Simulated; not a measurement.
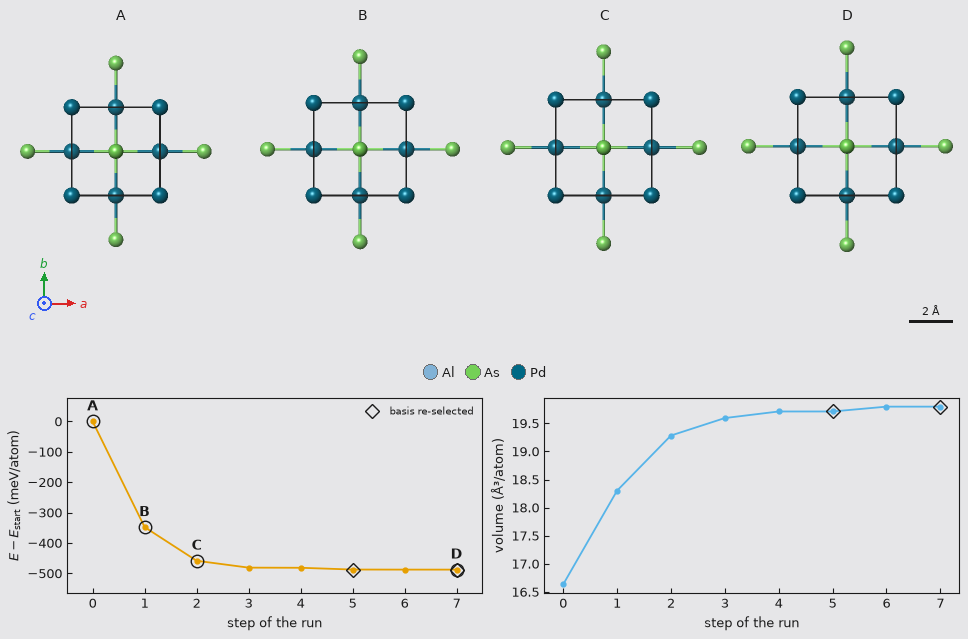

Frames of a relaxation of crystalline AlAsPd$_{3}$ (a generated structure, set up in P4/mmm) (coarse preliminary run), marked on the history of the run. Style: ball-and-stick. Shown: the cell of the calculation, along the c axis.

All numbers below come from DFT PBE, scalar-relativistic, plane waves, PAW. Set-up: plane-wave cutoff 420 eV; k-point mesh 4 × 4 × 4; occupations gaussian; smearing width 0.1 eV; no spin polarisation; cell and atoms relaxed; force threshold 0.04 eV/Å; at most 70 steps.

Question: What happens along the run?

Answer: Over 5 accepted moves (7 points after the start) the energy falls by 488 meV per atom. All forces vanish by symmetry, so only the cell relaxes. The pressure goes from 33.68 to 0.06 GPa. At 2 points the geometry stayed and the basis and grid were re-selected for the new cell (energy shift of 5.8 meV per atom at most each time). No atom moves by more than 0.005 Å relative to the cell. The volume changes by +19.0 %, with a = b 4.148 → 4.627 Å (+11.5 %), c 4.833 → 4.623 Å (−4.3 %). Among the contacts that change: As–Pd 2.074 → 2.314 Å, Al–As 2.416 → 2.311 Å. The space group stays P4/mmm (No. 123). Energy changes below include the shifts from bases selected anew. From step 0 to 1: volume +10.0 %, energy −348 meV per atom. From step 1 to 2: volume +5.4 %, energy −111 meV per atom. From step 2 to 7: volume +2.7 %, energy −29.1 meV per atom.

Limits of the set-up: the k-point mesh may be coarse for a cell with partly filled bands.

The PBE cell relaxation behind this (5 atoms in its input) took 29 s of wall time on one thread of Arm Neoverse V2, with a peak memory of 0.39 GiB. Launch command: `dft run input.yaml --threads 1 --pin off --max-ram 2560MiB --backend cpu --events-out ev --progress --plain --runs-dir out`. The host was shared, and the program was a development build.
